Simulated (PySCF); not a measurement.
C₂H₆N₂: core-level calculation

The run: core-level calculation of C₂H₆N₂, SMILES N.CC#N. Method and program: delta-SCF UKS SCAN, pcX-2 on the ionised atom, pcseg-1 elsewhere, spin-free X2C (PySCF 2.14.0).

Figures and captions count atoms from 1; the log counts them from 0 in places.

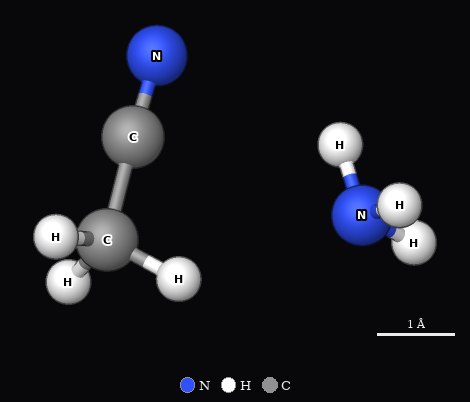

Fig. 1: The structure (ball-and-stick view, seen at a tilt).

Summary

- outcome: converged
- hardware: 1 CPU thread, shared host
- wall time: 20 s
- peak memory: 0.48 GiB

The input
```
{"job": {"kind": "xps", "holes": 3}, "charge": 0, "multiplicity": 1, "parts": [{"atoms": "0-3", "charge": 0, "multiplicity": 1}, {"atoms": "4-9", "charge": 0, "multiplicity": 1}]}
N     -0.085252    -0.104277     0.142358
H      0.736808    -0.506540     0.587566
H      0.215848     0.748556    -0.320610
H     -0.375917    -0.750193    -0.586193
C     -1.008698    -0.290333     3.363608
C      0.362185    -0.762058     3.290358
N      1.453734    -1.130914     3.188139
H     -1.081103     0.566169     4.047006
H     -1.314533     0.012531     2.350927
H     -1.667410    -1.091387     3.724617
```

The first line tells a small driver script what to run in PySCF; the rest is the geometry in Å.

Run as:
```bash
OMP_NUM_THREADS=1 python <driver script> task.json out
```

The program's output
```
ground state, core basis on atom 0 (N), 117 functions
  cycle   1  E = -189.22026412  |g| = 5.75e-01
  cycle   2  E = -189.01465971  |g| = 1.10e+00
  cycle   3  E = -189.27398027  |g| = 3.08e-01
  cycle   4  E = -189.29606432  |g| = 5.55e-02
  cycle   5  E = -189.29661819  |g| = 1.73e-02
  cycle   6  E = -189.29668966  |g| = 4.04e-03
  cycle   7  E = -189.29669318  |g| = 1.54e-03
  cycle   8  E = -189.29669358  |g| = 3.47e-04
  E(ground) = -189.30336730 Eh
hole in N 1s of atom 0
  cycle   1  E = -173.72691115  |g| = 1.84e+00
  cycle   2  E = -173.34415805  |g| = 1.89e+00
[... 8 cycles left out ...]
  E(ion) = -174.40022556 Eh   <S^2> = 0.7639   hole on atom = 1.000   binding energy = 405.535 eV
ground state, core basis on atom 4 (C), 117 functions
[... 6 cycles left out ...]
  E(ground) = -189.29158741 Eh
hole in C 1s of atom 4
[... 11 cycles left out ...]
  E(ion) = -178.55497167 Eh   <S^2> = 0.7681   hole on atom = 1.000   binding energy = 292.158 eV
ground state, core basis on atom 5 (C), 117 functions
[... 6 cycles left out ...]
  E(ground) = -189.29886877 Eh
hole in C 1s of atom 5
[... 12 cycles left out ...]
  E(ion) = -178.55399004 Eh   <S^2> = 0.8267   hole on atom = 1.000   binding energy = 292.383 eV

== part 1 alone, relaxed ==
ground state, core basis on atom 0 (N), 60 functions
[... 6 cycles left out ...]
  E(ground) = -56.57676344 Eh
hole in N 1s of atom 0
[... 8 cycles left out ...]
  E(ion) = -41.67332107 Eh   <S^2> = 0.7640   hole on atom = 1.000   binding energy = 405.543 eV

== part 2 alone, relaxed ==
ground state, core basis on atom 0 (C), 88 functions
[... 7 cycles left out ...]
  E(ground) = -132.73953862 Eh
hole in C 1s of atom 0
[... 10 cycles left out ...]
  E(ion) = -121.97942443 Eh   <S^2> = 0.7678   hole on atom = 1.000   binding energy = 292.798 eV
ground state, core basis on atom 1 (C), 88 functions
[... 6 cycles left out ...]
  E(ground) = -132.74692457 Eh
hole in C 1s of atom 1
[... 1 cycle left out ...]
  cycle   2  E = -120.43049895  |g| = 2.02e+00
  cycle   3  E = -121.45426390  |g| = 1.12e+00
  cycle   4  E = -121.95002208  |g| = 2.60e-01
  cycle   5  E = -121.98195757  |g| = 9.46e-02
  cycle   6  E = -121.98706209  |g| = 2.12e-02
  cycle   7  E = -121.98739393  |g| = 8.35e-03
  cycle   8  E = -121.98750939  |g| = 4.72e-03
  cycle   9  E = -121.98759206  |g| = 2.33e-03
  cycle  10  E = -121.98761634  |g| = 5.02e-04
  cycle  11  E = -121.98761710  |g| = 9.64e-05
  E(ion) = -121.99194430 Eh   <S^2> = 0.8216   hole on atom = 1.000   binding energy = 292.658 eV
```

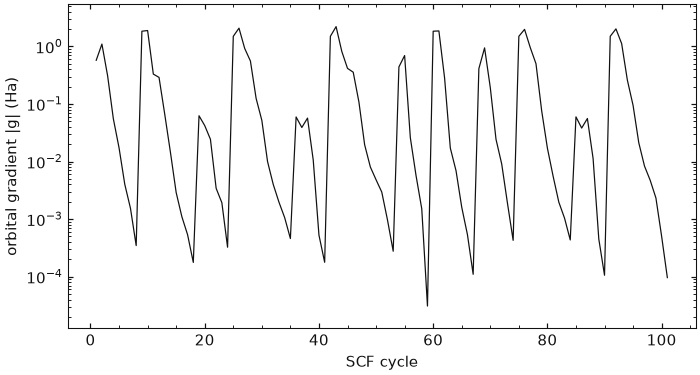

Fig. 2: Convergence of the self-consistent field: orbital gradient |g| against the SCF cycle. All cycles printed in the log are drawn one after another.

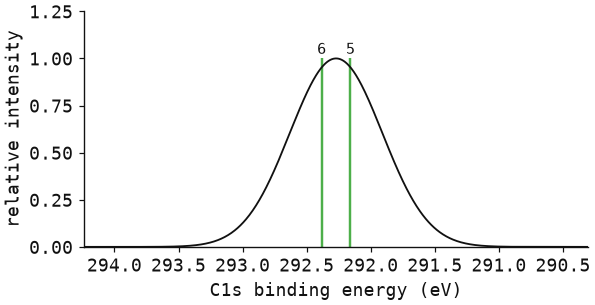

Fig. 3: C1s binding energies by ΔSCF of the atoms computed, labelled by atom number, with a Gaussian envelope of 0.8 eV full width. They run from 292.16 eV (atom 5) to 292.38 eV (atom 6).

Hardware used: one thread of AMD EPYC 7R32. The machine was shared with other jobs.
